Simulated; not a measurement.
# Relaxation around a Ga vacancy in GaN

A Ga vacancy in GaN, a crystal with space group F4̄3m: charge state −1, in a supercell of 35 atoms. The atoms were relaxed with r²SCAN.

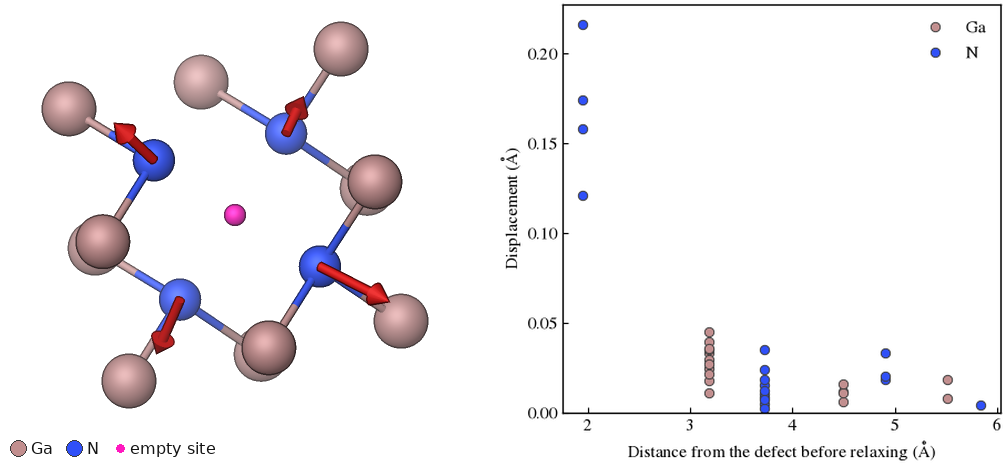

Left: the surroundings of the defect before relaxing, with arrows 7 times as long as the displacements. Right: how far each atom moves.

The nearest neighbours of the empty site are four N. Their distance from it grows from 1.95 to 2.11 Å on average. They don't all do so alike: afterwards they lie between 2.07 and 2.16 Å away. The largest displacement is 0.22 Å; beyond 3.2 Å, half the shortest distance between a defect and its periodic image, no atom moves by more than 0.04 Å.

Run time: 4.4 min on 8 threads of Arm Neoverse N1, shared host (relaxation of atoms, r2SCAN, Ga17N18, 35 atoms, charge -1, k-mesh 1×1×1, cutoff 500 eV).
